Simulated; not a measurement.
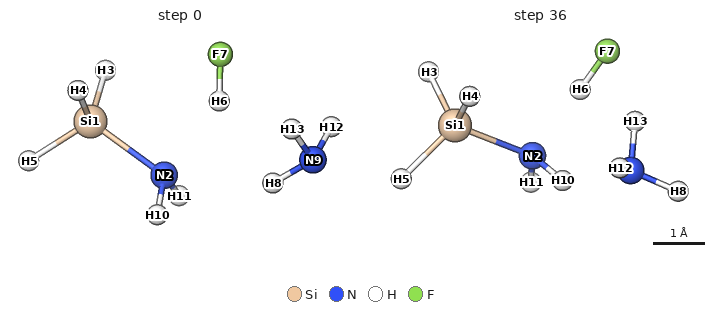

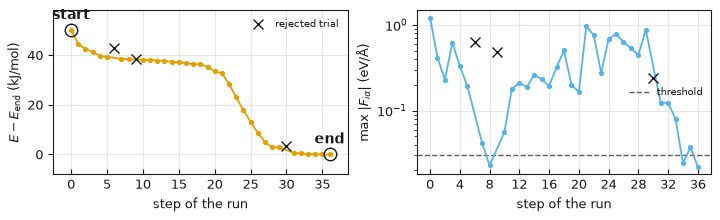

First and last geometry of a relaxation of SiN$_{2}$H$_{9}$F, with the history of the run. A ball-and-stick model, seen from a free direction.

The run was meant to prepare an end point of a later path (reaction) calculation, from a guessed geometry; whether the relaxed structure still is that end point isn't judged here.

Method: UKS r2SCAN/def2-SVP. Settings: collinear spin; force threshold 0.03 eV/Å; at most 50 steps.

Did the run converge, and what did it change?

It converged. Over 33 accepted moves (36 points after the start) the energy falls by 50.1 kJ/mol. The largest force component goes from 1.2 to 0.022 eV/Å. The line search rejected the trial steps at points 6, 9, 30 of the run, counted from 0. The forces were under the threshold at step 8 (counted from 0), but the run went on from there. The atom that moves furthest after the best rigid fit is H12 (2.49 Å). Largest moves by element: H 2.49 Å, F 0.97 Å, N 0.88 Å, Si 0.26 Å. Near-neighbour distances that change, for instance: H6–F7 0.924 → 0.979 Å, Si1–N2 1.803 → 1.758 Å, N2–H10 1.022 → 1.042 Å, N9–H13 1.021 → 1.027 Å. Bond angles that change, for instance: Si1–N2–H11 112.9° → 117.3°, H10–N2–H11 106.9° → 111.0°, H12–N9–H13 103.9° → 106.6°. Cost: 2.9 min on 4 threads of Arm Neoverse N1 (shared host), peak memory 0.23 GiB.
